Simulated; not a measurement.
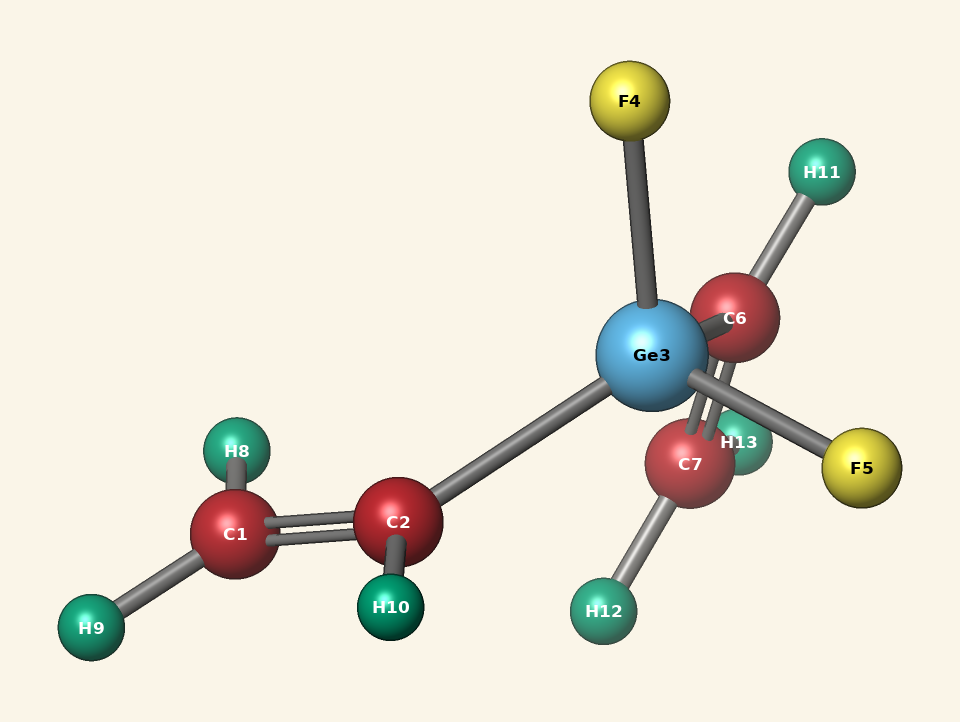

C6 lies behind Ge3. The molecule seen a little off the Ge3–C6 bond, Ge3 in front. Atoms fade into the background with distance from the viewer. The geometry was computed by an optimisation with PBE0-D4/def2-TZVP.

Question: What is the torsion angle F4–Ge3–C6–C7? The sign is positive where the front bond must turn clockwise to cover the back bond.

Answer: −154°, antiperiplanar (anti).

Timing: a run of the PBE0-D4/def2-TZVP relaxation behind this (13 atoms in its input) took 61 s (wall time) on 8 threads of AMD EPYC. The host was shared, and the program was a development build.
